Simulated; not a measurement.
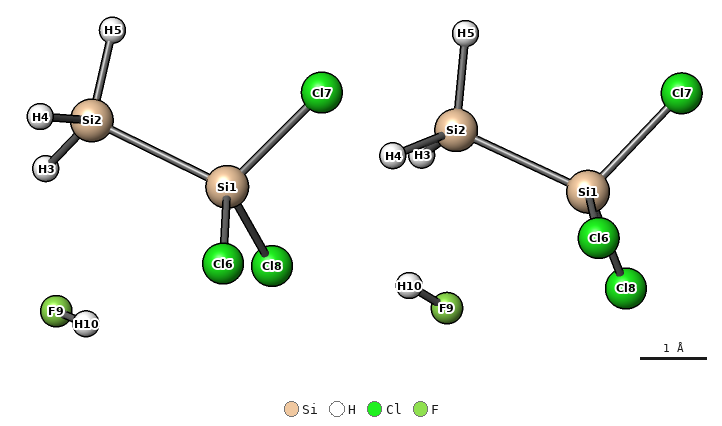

Two geometries of Si2H4Cl3F, drawn at one scale. One is the start of a relaxation, the other its converged end. A ball-and-stick model, seen at a tilt.

Method: RKS B3LYP/6-31G*. Set-up: no spin polarisation; force threshold 0.03 eV/Å; at most 50 steps.

### Which one is relaxed?

The left one is the relaxed one. The run was meant to prepare an end point of a later path (reaction) calculation, from a guessed geometry; whether the relaxed structure still is that end point isn't judged here. The largest move after the best rigid fit is that of H10, 0.87 Å. By element the largest moves are H 0.87 Å, Cl 0.53 Å, F 0.48 Å, Si 0.19 Å. Among the contacts that change: Si1–Si2 2.259 → 2.356 Å, Si1–Cl6 2.079 → 2.102 Å, Si1–Cl7 2.087 → 2.075 Å, Si2–H4 1.491 → 1.483 Å. Among the angles between lasting bonds that change: Si2–Si1–Cl7 107.3° → 110.3°, H4–Si2–H5 106.6° → 109.5°, Si2–Si1–Cl8 116.1° → 113.3°. Among other motions, groups turn about Si1–Si2 by about 35°. Over 18 accepted moves (22 points after the start) the energy falls by 5.49 kcal/mol. The largest force component goes from 1.3 to 0.012 eV/Å. The line search rejected the trial steps at points 6, 10, 14, 18 of the run, counted from 0. The forces were under the threshold at step 17 (counted from 0), but the run went on from there.

The B3LYP/6-31G* relaxation behind this (10 atoms in its input) needed 64 s on 4 threads of Arm Neoverse V1, with a peak memory of 0.33 GiB. The command was `dft run input.yaml --threads 4 --pin off --max-ram 5120MiB --backend cpu --events-out ev --progress --plain --runs-dir out`. The host was shared, and the program was a development build.
